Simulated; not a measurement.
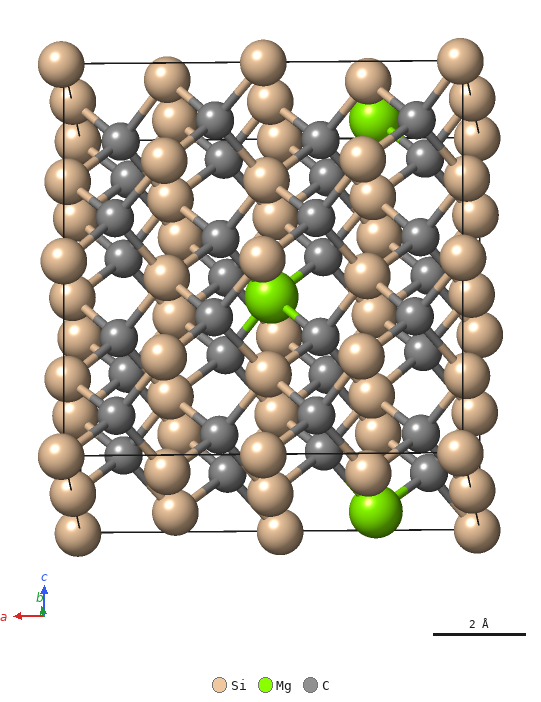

Fig. 1: The starting structure (ball-and-stick view of the cell of the calculation, seen at an oblique angle). An atom can appear more than once, as a periodic image. Near neighbours in the periodic cell (some may lie outside the picture): Si has 4 C at 1.78 to 1.95 Å; Mg has 4 C at 1.85 to 1.93 Å; C has 1 Mg at 1.85 to 1.93 Å and 3 Si at 1.78 to 1.95 Å; C has 4 Si at 1.82 to 1.95 Å.

Mg2Si30C32: geometry relaxation (part 1 of 2)

The run: geometry relaxation of Mg2Si30C32 (defect cell, 64 atoms in the cell). Method and program: DFT, PBEsol, PAW, plane waves.

Input:
```yaml
crystal:
  lattice:
    - [8.713706, 0.000000, 0.000000]
    - [0.000000, 8.713706, 0.000000]
    - [0.000000, 0.000000, 8.713706]
  atoms:
    - { symbol: Si, position: [0.006253, 0.003851, 0.997426] }
    - { symbol: Si, position: [0.999779, 0.000776, 0.496534] }
    - { symbol: Si, position: [0.998088, 0.499165, 0.001983] }
    - { symbol: Si, position: [0.999189, 0.502333, 0.500790] }
    - { symbol: Si, position: [0.500064, 0.998789, 0.998153] }
    - { symbol: Si, position: [0.502305, 0.000182, 0.497287] }
    - { symbol: Si, position: [0.503839, 0.497969, 0.998074] }
    - { symbol: Si, position: [0.251799, 0.254010, 0.500244] }
    - { symbol: Si, position: [0.247927, 0.747688, 0.998866] }
    - { symbol: Si, position: [0.249876, 0.751774, 0.501312] }
    - { symbol: Si, position: [0.751868, 0.252135, 0.000135] }
    - { symbol: Si, position: [0.751090, 0.247845, 0.501002] }
    - { symbol: Si, position: [0.751193, 0.751452, 0.006177] }
    - { symbol: Si, position: [0.752019, 0.754335, 0.500135] }
    - { symbol: Si, position: [0.254255, 0.999297, 0.247588] }
    - { symbol: Si, position: [0.250856, 0.998323, 0.750301] }
    - { symbol: Si, position: [0.249460, 0.500344, 0.245992] }
    - { symbol: Si, position: [0.246688, 0.497719, 0.752728] }
    - { symbol: Si, position: [0.749345, 0.001841, 0.249081] }
    - { symbol: Si, position: [0.748308, 0.998415, 0.751138] }
    - { symbol: Si, position: [0.753663, 0.499076, 0.248406] }
    - { symbol: Si, position: [0.753582, 0.501115, 0.749958] }
    - { symbol: Si, position: [0.002112, 0.246541, 0.249675] }
    - { symbol: Si, position: [0.000293, 0.248547, 0.753351] }
    - { symbol: Si, position: [0.000614, 0.747101, 0.245451] }
    - { symbol: Si, position: [0.000625, 0.750809, 0.748101] }
    - { symbol: Si, position: [0.495486, 0.252264, 0.248595] }
    - { symbol: Si, position: [0.500581, 0.248887, 0.752614] }
    - { symbol: Si, position: [0.497608, 0.749160, 0.253162] }
    - { symbol: Si, position: [0.502589, 0.751205, 0.747439] }
    - { symbol: Mg, position: [0.500430, 0.498966, 0.499829] }
    - { symbol: Mg, position: [0.249845, 0.246208, 0.999843] }
    - { symbol: C, position: [0.122180, 0.117405, 0.122197] }
    - { symbol: C, position: [0.120483, 0.124029, 0.623549] }
    - { symbol: C, position: [0.120845, 0.627992, 0.122116] }
    - { symbol: C, position: [0.122503, 0.624291, 0.624174] }
    - { symbol: C, position: [0.626898, 0.123532, 0.123291] }
    - { symbol: C, position: [0.627411, 0.124223, 0.622633] }
    - { symbol: C, position: [0.626108, 0.626851, 0.123543] }
    - { symbol: C, position: [0.623720, 0.619263, 0.624767] }
    - { symbol: C, position: [0.374519, 0.374553, 0.128810] }
    - { symbol: C, position: [0.376271, 0.375495, 0.624170] }
    - { symbol: C, position: [0.372840, 0.873556, 0.122706] }
    - { symbol: C, position: [0.372822, 0.878540, 0.625514] }
    - { symbol: C, position: [0.876355, 0.373297, 0.122923] }
    - { symbol: C, position: [0.876405, 0.374133, 0.624260] }
    - { symbol: C, position: [0.873494, 0.876689, 0.125456] }
    - { symbol: C, position: [0.876859, 0.874568, 0.629914] }
    - { symbol: C, position: [0.375823, 0.120238, 0.374008] }
    - { symbol: C, position: [0.374463, 0.127596, 0.875903] }
    - { symbol: C, position: [0.372646, 0.621547, 0.372487] }
    - { symbol: C, position: [0.372613, 0.622436, 0.874260] }
    - { symbol: C, position: [0.876969, 0.123652, 0.380378] }
    - { symbol: C, position: [0.872033, 0.128138, 0.874659] }
    - { symbol: C, position: [0.877578, 0.622788, 0.373323] }
    - { symbol: C, position: [0.873194, 0.623234, 0.874441] }
    - { symbol: C, position: [0.125737, 0.378697, 0.379534] }
    - { symbol: C, position: [0.121176, 0.374510, 0.873575] }
    - { symbol: C, position: [0.125759, 0.877386, 0.372855] }
    - { symbol: C, position: [0.121169, 0.875610, 0.873357] }
    - { symbol: C, position: [0.621054, 0.374204, 0.376469] }
    - { symbol: C, position: [0.625249, 0.374924, 0.874966] }
    - { symbol: C, position: [0.628877, 0.878644, 0.374320] }
    - { symbol: C, position: [0.626412, 0.871000, 0.877634] }
  symmetry: { detect: false }
kpoints:
  mp_grid: { grid: [1, 1, 1], shift: [0.25, 0.25, 0.25] }
hamiltonian:
  xc: pbesol
scf:
  occupations: { method: fermi_dirac, width: 0.01 }
relax:
  f_tol: 0.03
  max_steps: 80
  escape_saddle: false
  adjacent_minimum: "off"
output:
  forces: true
  eigenvalues: true
  populations: true
```

Run as:
```bash
dft run in.yaml --threads 4 --pin off --max-ram 42750MiB --runs-dir r --events-out ev --progress --plain --backend cuda --devices 0, --max-vram 37GiB
```

The program's output:
```
Pseudopotentials: kind: paw
Functional definition: PBEsol
  exchange = pbesol_x
  correlation = pbesol_c
Crystal: 64 atoms, lattice volume = 661.620 Å³
Basis set: ecut = 420 eV, 13037 PW (Γ), exchange–correlation on 120×120×120 points (8 copies of the dense FFT grid, shifted against one another)
Bands: 198, of which v1, the nominal top of the filled ones, is band 134 counted from 1 (133 counted from 0)
Symmetry: 1 space group operations
k-points: 1
Non-local potential: Si, projectors of the file, l = 0: 2, l = 1: 2, l = 2: 2
Non-local potential: Mg, projectors of the file, l = 0: 3, l = 1: 2, l = 2: 1
Non-local potential: C, projectors of the file, l = 0: 2, l = 1: 2, l = 2: 1
PAW form: soft (Blöchl's): semilocal exchange-correlation on the pseudo side does not see the compensation charge
PAW frozen core: Si, regenerated for the run's functional, and the local potential with it (the file was generated under x = pbe(κ = 0.804, μ = 0.2195149727645171), c = pbe(β = 0.06672455060314922))
PAW frozen core: Mg, regenerated for the run's functional, and the local potential with it (the file was generated under x = pbe(κ = 0.804, μ = 0.2195149727645171), c = pbe(β = 0.06672455060314922))
PAW frozen core: C, regenerated for the run's functional, and the local potential with it (the file was generated under x = pbe(κ = 0.804, μ = 0.2195149727645171), c = pbe(β = 0.06672455060314922))
PAW one-centre angular grid: Si, 110 points (default); XC on 64 Gauss nodes
PAW one-centre angular grid: Mg, 110 points (default); XC on 64 Gauss nodes
PAW one-centre angular grid: C, 110 points (default); XC on 64 Gauss nodes
Initial density: superposition of atomic densities (neutral atoms: chi_scale 0, normalization atom), corrected by the library's trained network
Initial wavefunctions: pseudopotential atomic-orbital guess
Functional: x = pbesol(κ = 0.804, μ = 0.12345679012345678), c = pbesol(β = 0.046)
SCF iter   1: F=—  HF=-30366.949794 eV  |F-HF|=—  |Δ(HF+E_count)|=         —  Δρ=1.97e-2  dr2=6.12e0  ethr=1.77e-3  ⟨swp⟩=6.0  Hψ=894  notcnv=0  defer=29
preconditioner: auto → Resta (q_TF=auto, 2.347 Å⁻¹)  ε∞=4.9  [insulator: Δε(μ)=0.174 eV  Ē_g=11.630 eV  σ=0.010 eV  W_gap=1.00  n_scr=146 (ndim 8)  ℏωp=22.9 eV  f_vac=0.000  D(μ)=0.07/eV (n_scr^D=0)  ε∞_Penn≈4.9]
SCF iter   2: F=—  HF=-30366.168191 eV  |F-HF|=—  |Δ(HF+E_count)|=   7.82e-1  Δρ=1.02e-2  dr2=1.71e0  ethr=1.77e-3  ⟨swp⟩=2.0  Hψ=229  notcnv=0  defer=42
SCF iter   3: F=—  HF=-30366.038862 eV  |F-HF|=—  |Δ(HF+E_count)|=   1.29e-1  Δρ=5.64e-3  dr2=4.69e-1  ethr=6.40e-4  ⟨swp⟩=2.0  Hψ=149  notcnv=0  defer=56
SCF iter   4: F=—  HF=-30366.004884 eV  |F-HF|=—  |Δ(HF+E_count)|=   3.40e-2  Δρ=2.59e-3  dr2=5.94e-2  ethr=1.75e-4  ⟨swp⟩=2.0  Hψ=143  notcnv=0  defer=56
SCF iter   5: F=—  HF=-30366.000840 eV  |F-HF|=—  |Δ(HF+E_count)|=   4.04e-3  Δρ=1.36e-3  dr2=1.59e-2  ethr=2.22e-5  ⟨swp⟩=3.0  Hψ=257  notcnv=0  defer=56
SCF iter   6: F=—  HF=-30366.000760 eV  |F-HF|=—  |Δ(HF+E_count)|=   8.05e-5  Δρ=5.80e-4  dr2=3.60e-3  ethr=5.93e-6  ⟨swp⟩=1.0  Hψ=198  notcnv=0  defer=56
SCF iter   7: F=—  HF=-30366.000375 eV  |F-HF|=—  |Δ(HF+E_count)|=   3.85e-4  Δρ=1.19e-4  dr2=2.40e-4  ethr=1.34e-6  ⟨swp⟩=2.0  Hψ=146  notcnv=0  defer=56
SCF iter   8: F=—  HF=-30366.000372 eV  |F-HF|=—  |Δ(HF+E_count)|=   2.21e-6  Δρ=5.54e-5  dr2=4.75e-5  ethr=8.95e-8  ⟨swp⟩=1.0  Hψ=142  notcnv=0  defer=56
SCF iter   9: F=-30366.000367 eV  HF=-30366.000371 eV  |F-HF|=4.12e-6  |Δ(HF+E_count)|=   1.03e-6  Δρ=1.58e-5  dr2=4.58e-6  ethr=8.40e-9  ⟨swp⟩=13.0  Hψ=1017  notcnv=0
SCF 1 converged in 9 iterations: F = -30366.000367 eV  dr2 = 4.58e-6
  greatest PAW one-centre occupation: 1.001 electrons in one spin orbital (limit 2), on the Mg atom at site 30 (counted from 0), in its partial waves of l = 1
relax step   1: F+E_penalty+E_count = -30366.00036733 eV  Δ(F+E_penalty+E_count) = +0.000e0 eV  max|allowed force component| = 3.947e0 eV/Å  Δτ_max = 0.0000 Å  (9 SCF iters, dr2 threshold 2.25e-5 eV, accepted)
Initial density: handed on by an earlier stage of this run
Initial wavefunctions: those handed on with the density
iter 1 solved again at ethr=6.00e-4 eV; its pass at ethr=3.10e-3 eV (dr2=1.61e0 eV) is discarded
SCF iter   1: F=—  HF=-30369.545036 eV  |F-HF|=—  |Δ(HF+E_count)|=         —  Δρ=1.19e-2  dr2=1.60e0  ethr=6.00e-4  ⟨swp⟩=1.0  Hψ=639  notcnv=0  defer=48
preconditioner: auto → Resta (q_TF=auto, 2.347 Å⁻¹)  ε∞=4.8  [insulator: Δε(μ)=0.113 eV  Ē_g=11.737 eV  σ=0.010 eV  W_gap=0.99  n_scr=146 (ndim 8)  ℏωp=22.9 eV  f_vac=0.000  D(μ)=1.37/eV (n_scr^D=0)  ε∞_Penn≈4.8]
SCF iter   2: F=—  HF=-30369.238668 eV  |F-HF|=—  |Δ(HF+E_count)|=   3.06e-1  Δρ=5.29e-3  dr2=2.40e-1  ethr=5.99e-4  ⟨swp⟩=2.0  Hψ=167  notcnv=0  defer=48
SCF iter   3: F=—  HF=-30369.181829 eV  |F-HF|=—  |Δ(HF+E_count)|=   5.68e-2  Δρ=4.29e-3  dr2=3.26e-1  ethr=8.97e-5  ⟨swp⟩=2.0  Hψ=245  notcnv=0  defer=56
SCF iter   4: F=—  HF=-30369.169731 eV  |F-HF|=—  |Δ(HF+E_count)|=   1.21e-2  Δρ=1.16e-3  dr2=2.34e-2  ethr=8.97e-5  ⟨swp⟩=1.0  Hψ=142  notcnv=0  defer=56
SCF iter   5: F=—  HF=-30369.170657 eV  |F-HF|=—  |Δ(HF+E_count)|=   9.26e-4  Δρ=5.54e-4  dr2=6.18e-3  ethr=8.73e-6  ⟨swp⟩=2.0  Hψ=199  notcnv=0  defer=56
SCF iter   6: F=—  HF=-30369.170419 eV  |F-HF|=—  |Δ(HF+E_count)|=   2.38e-4  Δρ=2.50e-4  dr2=1.28e-3  ethr=2.30e-6  ⟨swp⟩=1.0  Hψ=142  notcnv=0  defer=56
SCF iter   7: F=—  HF=-30369.170360 eV  |F-HF|=—  |Δ(HF+E_count)|=   5.82e-5  Δρ=1.28e-4  dr2=3.26e-4  ethr=4.77e-7  ⟨swp⟩=1.0  Hψ=142  notcnv=0  defer=56
SCF iter   8: F=-30369.170347 eV  HF=-30369.170349 eV  |F-HF|=2.06e-6  |Δ(HF+E_count)|=   1.15e-5  Δρ=1.61e-5  dr2=2.82e-6  ethr=3.73e-8  ⟨swp⟩=12.0  Hψ=1011  notcnv=0
relax step   2: F+E_penalty+E_count = -30369.17034691 eV  Δ(F+E_penalty+E_count) = -3.170e0 eV  max|allowed force component| = 2.019e0 eV/Å  Δτ_max = 0.1176 Å  (8 SCF iters, dr2 threshold 1.00e-4 eV, accepted)
preconditioner: auto → Resta (q_TF=auto, 2.347 Å⁻¹)  ε∞=4.8  [insulator: Δε(μ)=0.120 eV  Ē_g=11.768 eV  σ=0.010 eV  W_gap=1.00  n_scr=146 (ndim 8)  ℏωp=22.9 eV  f_vac=0.000  D(μ)=0.96/eV (n_scr^D=0)  ε∞_Penn≈4.8]
relax step   3: F+E_penalty+E_count = -30370.40029977 eV  Δ(F+E_penalty+E_count) = -1.230e0 eV  max|allowed force component| = 3.815e-1 eV/Å  Δτ_max = 0.1865 Å  (8 SCF iters, dr2 threshold 1.00e-4 eV, accepted)
preconditioner: auto → Resta (q_TF=auto, 2.347 Å⁻¹)  ε∞=4.8  [insulator: Δε(μ)=0.125 eV  Ē_g=11.770 eV  σ=0.010 eV  W_gap=1.00  n_scr=146 (ndim 8)  ℏωp=22.9 eV  f_vac=0.000  D(μ)=0.78/eV (n_scr^D=0)  ε∞_Penn≈4.8]
relax step   4: F+E_penalty+E_count = -30370.34111809 eV  Δ(F+E_penalty+E_count) = +5.918e-2 eV  max|allowed force component| = 6.173e-1 eV/Å  Δτ_max = 0.0958 Å  (7 SCF iters, dr2 threshold 9.10e-6 eV, rejected (line search))
preconditioner: auto → Resta (q_TF=auto, 2.347 Å⁻¹)  ε∞=4.8  [insulator: Δε(μ)=0.133 eV  Ē_g=11.762 eV  σ=0.010 eV  W_gap=1.00  n_scr=146 (ndim 8)  ℏωp=22.9 eV  f_vac=0.000  D(μ)=0.53/eV (n_scr^D=0)  ε∞_Penn≈4.8]
SCF iter   2: F=—  HF=-30370.469677 eV  |F-HF|=—  |Δ(HF+E_count)|=   2.10e-2  Δρ=1.85e-3  dr2=2.90e-2  ethr=5.76e-5  ⟨swp⟩=2.0  Hψ=230  notcnv=0  defer=56
SCF iter   3: F=—  HF=-30370.464631 eV  |F-HF|=—  |Δ(HF+E_count)|=   5.05e-3  Δρ=1.04e-3  dr2=1.19e-2  ethr=1.08e-5  ⟨swp⟩=2.0  Hψ=154  notcnv=0  defer=56
SCF iter   4: F=—  HF=-30370.462826 eV  |F-HF|=—  |Δ(HF+E_count)|=   1.80e-3  Δρ=2.34e-4  dr2=5.71e-4  ethr=4.46e-6  ⟨swp⟩=2.0  Hψ=144  notcnv=0  defer=56
SCF iter   5: F=—  HF=-30370.464535 eV  |F-HF|=—  |Δ(HF+E_count)|=   1.71e-3  Δρ=8.49e-5  dr2=7.65e-5  ethr=2.13e-7  ⟨swp⟩=3.0  Hψ=239  notcnv=0  defer=56
SCF iter   6: F=—  HF=-30370.463950 eV  |F-HF|=—  |Δ(HF+E_count)|=   5.85e-4  Δρ=2.67e-5  dr2=1.28e-5  ethr=2.86e-8  ⟨swp⟩=1.0  Hψ=142  notcnv=0  defer=56
SCF iter   7: F=—  HF=-30370.463949 eV  |F-HF|=—  |Δ(HF+E_count)|=   5.27e-7  Δρ=1.28e-5  dr2=3.20e-6  ethr=4.78e-9  ⟨swp⟩=1.0  Hψ=142  notcnv=0  defer=56
SCF iter   8: F=—  HF=-30370.463949 eV  |F-HF|=—  |Δ(HF+E_count)|=   1.20e-7  Δρ=5.44e-6  dr2=6.12e-7  ethr=1.19e-9  ⟨swp⟩=1.0  Hψ=142  notcnv=0  defer=56
SCF iter   9: F=-30370.463949 eV  HF=-30370.463949 eV  |F-HF|=4.77e-8  |Δ(HF+E_count)|=   2.84e-8  Δρ=1.64e-6  dr2=5.23e-8  ethr=3.73e-11  ⟨swp⟩=15.0  Hψ=1118  notcnv=0
SCF 5 converged in 9 iterations: F = -30370.463949 eV  dr2 = 5.23e-8
  greatest PAW one-centre occupation: 1.000 electrons in one spin orbital (limit 2), on the Mg atom at site 31 (counted from 0), in its partial waves of l = 1
relax step   5: F+E_penalty+E_count = -30370.46394917 eV  Δ(F+E_penalty+E_count) = -6.365e-2 eV  max|allowed force component| = 3.532e-2 eV/Å  Δτ_max = 0.0467 Å  (9 SCF iters, accepted)
SCF iter   1: F=—  HF=-30370.465270 eV  |F-HF|=—  |Δ(HF+E_count)|=         —  Δρ=5.15e-4  dr2=4.04e-3  ethr=2.66e-6  ⟨swp⟩=2.0  Hψ=309  notcnv=0  defer=56
preconditioner: auto → Resta (q_TF=auto, 2.347 Å⁻¹)  ε∞=4.8  [insulator: Δε(μ)=0.136 eV  Ē_g=11.757 eV  σ=0.010 eV  W_gap=1.00  n_scr=146 (ndim 8)  ℏωp=22.9 eV  f_vac=0.000  D(μ)=0.47/eV (n_scr^D=0)  ε∞_Penn≈4.8]
SCF iter   2: F=—  HF=-30370.465000 eV  |F-HF|=—  |Δ(HF+E_count)|=   2.70e-4  Δρ=1.69e-4  dr2=2.41e-4  ethr=1.51e-6  ⟨swp⟩=1.0  Hψ=228  notcnv=0  defer=56
SCF iter   3: F=—  HF=-30370.464979 eV  |F-HF|=—  |Δ(HF+E_count)|=   2.14e-5  Δρ=1.07e-4  dr2=1.85e-4  ethr=9.00e-8  ⟨swp⟩=2.0  Hψ=145  notcnv=0  defer=56
SCF iter   4: F=—  HF=-30370.464977 eV  |F-HF|=—  |Δ(HF+E_count)|=   1.81e-6  Δρ=4.10e-5  dr2=1.48e-5  ethr=6.92e-8  ⟨swp⟩=1.0  Hψ=142  notcnv=0  defer=56
SCF iter   5: F=—  HF=-30370.464400 eV  |F-HF|=—  |Δ(HF+E_count)|=   5.77e-4  Δρ=1.95e-5  dr2=7.32e-6  ethr=5.53e-9  ⟨swp⟩=3.0  Hψ=259  notcnv=0  defer=56
SCF iter   6: F=—  HF=-30370.464400 eV  |F-HF|=—  |Δ(HF+E_count)|=   3.63e-7  Δρ=6.95e-6  dr2=1.04e-6  ethr=2.73e-9  ⟨swp⟩=1.0  Hψ=142  notcnv=0  defer=56
SCF iter   7: F=—  HF=-30370.464400 eV  |F-HF|=—  |Δ(HF+E_count)|=   4.93e-8  Δρ=2.70e-6  dr2=1.43e-7  ethr=3.89e-10  ⟨swp⟩=1.0  Hψ=142  notcnv=0  defer=56
SCF iter   8: F=-30370.464400 eV  HF=-30370.464400 eV  |F-HF|=6.68e-9  |Δ(HF+E_count)|=   6.78e-9  Δρ=6.48e-7  dr2=7.48e-9  ethr=3.73e-11  ⟨swp⟩=9.0  Hψ=800  notcnv=0
SCF 6 converged in 8 iterations: F = -30370.464400 eV  dr2 = 7.48e-9
relax step   6: F+E_penalty+E_count = -30370.46439952 eV  Δ(F+E_penalty+E_count) = -4.504e-4 eV  max|allowed force component| = 1.274e-2 eV/Å  Δτ_max = 0.0040 Å  (8 SCF iters, accepted)
```

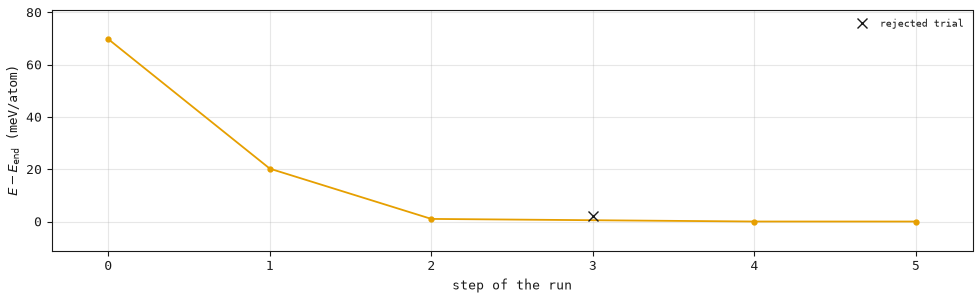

Fig. 2: Progress of the relaxation, step by step (the first geometry is step 0 here and step 1 in the log).

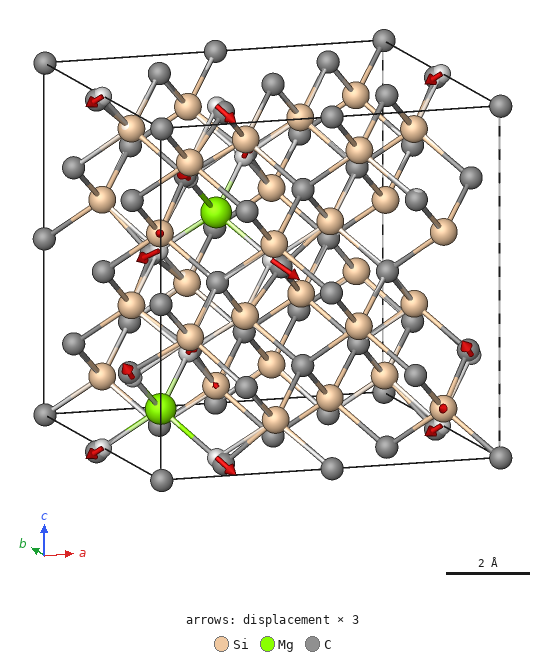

Fig. 3: Start (faint) and end (solid) with the displacements as red arrows, magnified 3 times (ball-and-stick view of the cell of the calculation (origin shifted), seen slightly off an axis). The largest move is that of C61, 0.29 Å. Largest moves by element: C 0.29 Å, Si 0.09 Å, Mg 0.04 Å. The lattice vectors keep their values. Among the contacts that change: Mg31–C61 1.855 → 2.125 Å, Mg32–C50 1.848 → 2.096 Å, Mg31–C42 1.871 → 2.107 Å, Mg31–C51 1.901 → 2.125 Å. Among the angles that change: Si17–C51–Mg31 111.3° → 101.4°, C53–Si12–C61 111.2° → 101.7°, Si28–C50–Mg32 111.5° → 102.1°. Over 5 geometry steps the energy falls by 69.8 meV per atom. Largest force component: 3.9 eV/Å at the start, 0.013 eV/Å at the end. The line search rejected the trial step at point 3 (counted from 0) and went back. (Atoms are counted from 1 in the order of the input.)

Timing: the PBEsol relaxation behind this (64 atoms in its input) took 4.4 s of wall time on one NVIDIA H100 GPU, with 4 threads of AMD EPYC 7R13. The host was shared, so the time is rough. The program was a development build.
